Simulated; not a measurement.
Optical-spectrum calculation, with input and output: KH

KH (Pm-3m, 2 atoms in the cell), computed with DFT PBE, scalar-relativistic, plane waves, PAW, no spin polarisation.

The structure was made by a generator, so it may or may not be a known phase.

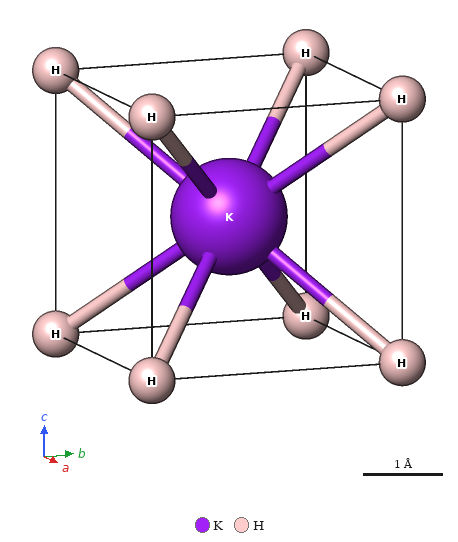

**Figure 1.** The structure as given in the input (ball-and-stick view of the cell of the calculation, seen slightly off an axis). An atom can appear more than once, as a periodic image.

Input file
```yaml
crystal:
  lattice:
    - [3.412002223, 0.0, 0.0]
    - [0.0, 3.412002223, 0.0]
    - [0.0, 0.0, 3.412002223]
  atoms:
    - { symbol: K, position: [0.5, 0.5, 0.5] }
    - { symbol: H, position: [0.0, 0.0, 0.0] }
basis:
  ecutwfc: 420
kpoints:
  mp_grid: { grid: [8, 8, 8] }
hamiltonian:
  xc: pbe
scf:
  occupations: { method: gaussian, width: 0.02 }
  n_extra_bands: 12
output:
  forces: false
  stress: false
  eigenvalues: true
  optics: { e_range: [0, 14], sigma: 0.1, nscf_kmesh: { grid: [12, 12, 12] } }
checkpoint:
  read: start.run
  write: ck
  compress: false
  write_wavefunctions: false
  write_every: 100000
```

Machine: 1 thread of INTEL XEON PLATINUM @ 2.10GHz (Emerald Rapids), 24 GiB of memory available, shared host.

Run as:
```bash
dft run input.yaml --threads 1 --pin off --max-ram 2560MiB --backend cpu --events-out ev --progress --plain --runs-dir out
```

Output
```
Warning: checkpoint.read: basis.xc_grid differs: saved 2, current 1 (points along each axis for each point of the dense box; where the key is left out runs that use forces, runs that use the stress, dielectric runs by a finite field, finite-displacement phonons, runs of phonons.displacement_patterns under a GGA or a meta-GGA, phonons by method: dfpt, dielectric runs by the response, runs on support functions, runs on PAW files under a meta-GGA or a hybrid on one, runs at kind: all_electron or under a hybrid on a GGA, runs under a text's formulas of a gradient, and runs on PAW files that evaluate rPW86 or Becke's exchange or LYP's correlation can take a finer level, which can go by the root key accuracy; a number is taken as typed: the saved number, typed, holds this deck to the state's level, where the deck is accepted there); the SCF iterates at this deck's level from the saved density; a trajectory continued from that state goes on on another energy surface; basis.xc_grid: 2, typed and accepted, keeps it on the saved one
scf.n_extra_bands = 12 over 5 filled bands (N_el = 10.0): the run solves 17 bands
Engine: dft, x86_64-unknown-linux-gnu
Pseudopotentials: kind: paw
Pseudopotential: K, paw, valence charge 9, recommended cutoff 420 eV (normal), K.paw
Pseudopotential: H, paw, valence charge 1, recommended cutoff 420 eV (normal), H.paw
Functional definition: PBE
  parameter kappa = 0.804
  parameter beta = 0.06672455060314922
  exchange = pbe_x(kappa = kappa, mu = beta*pi^2/3)
  correlation = pbe_c(beta = beta)
Crystal: 2 atoms, lattice volume = 39.722 Å³
Basis set: ecut = 420 eV, 751 PW (Γ)
Bands: 17, of which v1, the nominal top of the filled ones, is band 5 counted from 1 (4 counted from 0)
Symmetry: 48 space group operations
Space group: Pm-3m (ITA 221), of the structure as read, at distance tolerance 3.4e-5 Å
k-points: 35 of 512
Non-local potential: K, projectors of the file, l = 0: 3, l = 1: 2, l = 2: 2
Non-local potential: H, projectors of the file, l = 0: 2, l = 1: 1
PAW form: soft (Blöchl's): semilocal exchange-correlation on the pseudo side does not see the compensation charge
PAW one-centre angular grid: K, 110 points (default); XC on 64 Gauss nodes
PAW one-centre angular grid: H, 110 points (default); XC on 64 Gauss nodes
Initial density: read from a saved state, or passed on in memory by an earlier SCF of this step, an earlier step, the calling program or the single point that the run made first
Initial wavefunctions: pseudopotential atomic-orbital guess
Functional: x = pbe(κ = 0.804, μ = 0.2195149727645171), c = pbe(β = 0.06672455060314922)
iter 1 solved again at ethr=2.84e-6 eV; its pass at ethr=3.10e-3 eV (dr2=2.84e-4 eV) is discarded
SCF iter   1: F=—  HF=-1553.900668 eV  |F-HF|=—  |Δ(HF+E_count)|=         —  Δρ=6.06e-6  dr2=1.61e-8  ethr=2.84e-6  ⟨swp⟩=3.1  Hψ=5098  notcnv=0
eigensolver tolerance schedule: the retry pair's looser diagonalisation over-reported the residual by 17597.50 of it (diagonalisation noise at an unbounded share of the residual, at the tolerance the schedule requests for it); recorded, not acted on — ethr = c·dr2/N_el stays at c = 1.0e-1
preconditioner: auto → none  [insulator: Δε(μ)=2.203 eV  Ē_g=21.999 eV  σ=0.020 eV  W_gap=1.00  n_scr=6 (ndim 8)  ℏωp=16.7 eV  f_vac=0.000  D(μ)=0.00/eV (n_scr^D=0)  ε∞_Penn≈1.6]
SCF iter   2: F=—  HF=-1553.900668 eV  |F-HF|=—  |Δ(HF+E_count)|=   1.73e-8  Δρ=1.84e-6  dr2=9.32e-10  ethr=1.61e-10  ⟨swp⟩=2.8  Hψ=821  notcnv=0
SCF iter   3: F=—  HF=-1553.900668 eV  |F-HF|=—  |Δ(HF+E_count)|=   5.73e-9  Δρ=6.37e-7  dr2=7.82e-11  ethr=9.32e-12  ⟨swp⟩=2.0  Hψ=738  notcnv=0
SCF iter   4: F=-1553.900668 eV  HF=-1553.900668 eV  |F-HF|=6.82e-13  |Δ(HF+E_count)|=  9.16e-10  Δρ=1.35e-7  dr2=5.59e-12  ethr=1.00e-12  ⟨swp⟩=2.6  Hψ=950  notcnv=0
SCF 1 converged in 4 iterations: F = -1553.900668 eV  dr2 = 5.59e-12
  greatest PAW one-centre occupation: 0.987 electrons in one spin orbital (limit 2), on the K atom at site 0 (counted from 0), in its partial waves of l = 0
NSCF: frozen V_eff on 84 k-points
Optics k sum: 0 of 84 k-points
Optics k sum: 5 of 84 k-points
Optics k sum: 9 of 84 k-points
Optics k sum: 13 of 84 k-points
Optics k sum: 17 of 84 k-points
Optics k sum: 21 of 84 k-points
Optics k sum: 26 of 84 k-points
Optics k sum: 30 of 84 k-points
Optics k sum: 34 of 84 k-points
Optics k sum: 38 of 84 k-points
Optics k sum: 42 of 84 k-points
Optics k sum: 47 of 84 k-points
Optics k sum: 51 of 84 k-points
Optics k sum: 55 of 84 k-points
Optics k sum: 59 of 84 k-points
Optics k sum: 63 of 84 k-points
Optics k sum: 68 of 84 k-points
Optics k sum: 72 of 84 k-points
Optics k sum: 76 of 84 k-points
Optics k sum: 80 of 84 k-points
Optics k sum: 84 of 84 k-points
Optics k sum: 0 of 84 k-points
Optics k sum: 5 of 84 k-points
Optics k sum: 9 of 84 k-points
Optics k sum: 13 of 84 k-points
Optics k sum: 17 of 84 k-points
Optics k sum: 21 of 84 k-points
Optics k sum: 26 of 84 k-points
Optics k sum: 30 of 84 k-points
Optics k sum: 34 of 84 k-points
Optics k sum: 38 of 84 k-points
Optics k sum: 42 of 84 k-points
Optics k sum: 47 of 84 k-points
Optics k sum: 51 of 84 k-points
Optics k sum: 55 of 84 k-points
Optics k sum: 59 of 84 k-points
Optics k sum: 63 of 84 k-points
Optics k sum: 68 of 84 k-points
Optics k sum: 72 of 84 k-points
Optics k sum: 76 of 84 k-points
Optics k sum: 80 of 84 k-points
Optics k sum: 84 of 84 k-points
SCF converged after 4 iterations
Free energy (F): -1553.900668 eV
Harris-Foulkes:  -1553.900668 eV  (|F-HF|=6.82e-13)
Internal energy: -1553.900668 eV  (E = F + TS)
E sigma→0 (E₀):  -1553.900668 eV
Fermi energy:    4.620608 eV
--- Per-component energies (eV) ---
  E_band       = -112.857797
  E_kinetic    = 267.119031
  E_local      = -586.227004  (includes V_loc(G=0)·N_el)
  E_nonlocal   = 13.937726
  E_hartree    = 199.137823
  E_xc         = -144.217702
  E_vxc        = -176.580162  (∫ρ·V_xc dr)
  E_paw        = -782.246656  (= ΣΔE_a)
  E_vpaw       = -29.382008  (= ΣTr[D̂ρ^β])
  E_aug_tail   = -0.001080  (compensation charges beyond the density's cutoff)
  E_ewald      = -521.402806
  E_smearing   = -0.000000  (= −TS)
  E_closure    = -0.000000  (closes the sum)
  Σ components = -1553.900668   (vs F -1553.900668, Δ=0.00e0)
--- Band table (eV; the first three rows and the last of 35) ---
  k-point 0: bands = ["-27.0436", "-10.2170", "-10.2170", "-10.2170", "0.1510", "8.2833", "8.2833", "11.3267", "13.1132", "13.1132", "13.1132", "14.9666", "14.9666", "14.9666", "20.3969", "20.3969", "24.4971"]
  k-point 1: bands = ["-27.0338", "-10.3197", "-10.2083", "-10.2083", "0.3589", "8.2752", "8.3881", "10.8757", "12.4678", "12.4678", "13.1463", "15.3689", "15.7439", "15.7439", "19.4653", "21.1268", "24.5601"]
  k-point 2: bands = ["-27.0100", "-10.5579", "-10.1871", "-10.1871", "0.9183", "7.5486", "8.6653", "11.1016", "11.5619", "11.5619", "13.2281", "15.7519", "17.0869", "17.0869", "17.8951", "22.8485", "23.7956"]
  k-point 34: bands = ["-26.8518", "-10.6483", "-10.6483", "-10.6483", "3.5191", "7.1997", "7.1997", "7.1997", "13.9447", "13.9447", "13.9447", "14.4145", "14.4145", "18.6736", "18.6736", "18.6736", "20.8649"]
```

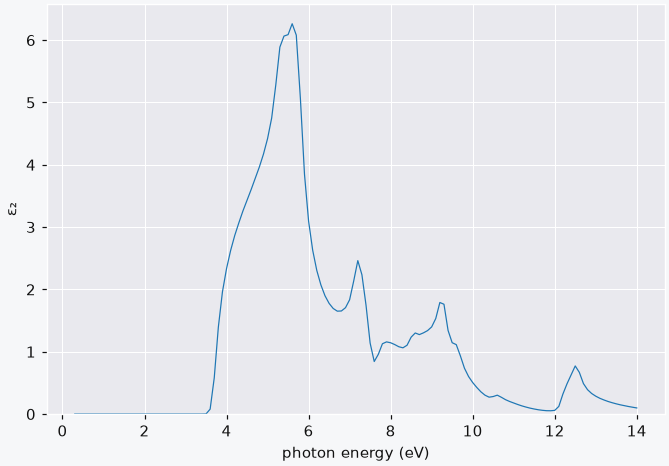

**Figure 2.** Imaginary part of the dielectric function from interband transitions of independent particles (the three axes agree). Its largest value, about 6.3, is at 5.6 eV.

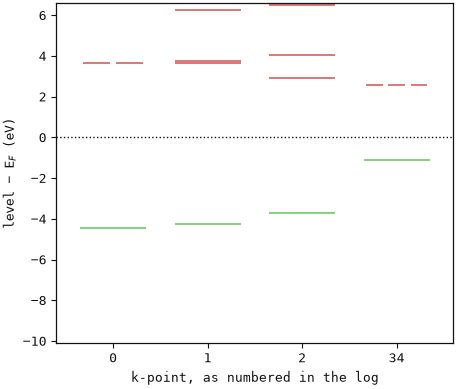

**Figure 3.** Kohn–Sham levels near the Fermi level (dotted) at the few k-points that the log prints; levels within 0.02 eV of each other stand side by side. Among these points the highest filled and lowest empty levels are 3.68 eV apart; the gap on the full mesh, 2.20 eV, has an edge at a point that isn't printed.

Key numbers

| quantity | value |
| --- | --- |
| outcome | converged |
| space group (tolerance 0.01 Å) | Pm-3m (221) |
| electrons treated | 10 |
| free energy | −1553.9007 eV |
| Fermi energy | 4.621 eV |
| gap on the k-point mesh | 2.20 eV |
| wall time | 6.5 s |
| peak memory | 0.6 GiB |
